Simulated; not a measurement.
U⁺ (Z = 92, 91 electrons) in the configuration [Rn] 5f3 7s2 (5f5/2: 3). Theory: Dirac Kohn-Sham, PBE, spin-unpolarised, spherical densities, point nucleus (computed with the in-house radial solver).

```
Z 92
configuration [Rn] 5f3 7s2
relativity Dirac
functional pbe,pbe
spin unpolarised
j_filling energy
nucleus point
c 137.035999084
```

Wanted: the electron density ρ(r) on a logarithmic scale.

The density falls from 2.8×10⁶ electrons/bohr³ at the inner end (r = 0.00055 bohr) to 0.001 at r = 4.98 bohr, a common measure of the size of an atom or ion. The highest occupied orbital, 7s (⟨r⟩ = 3.70 bohr, −9.89 eV), is also the most diffuse and sets the fall-off far out: over the last part drawn ln ρ falls by 1.6 per bohr, against 2√(−2ε) = 1.7 for the pure exponential. The steps in the slope mark the shells; the radial density has its minima at 0.018, 0.074 and 0.21 bohr.

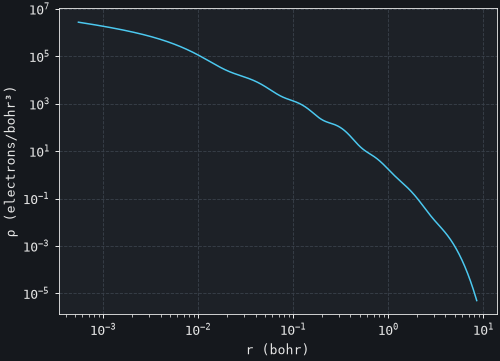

Run time: the run behind this took 4.9 s on one thread (processor not recorded).
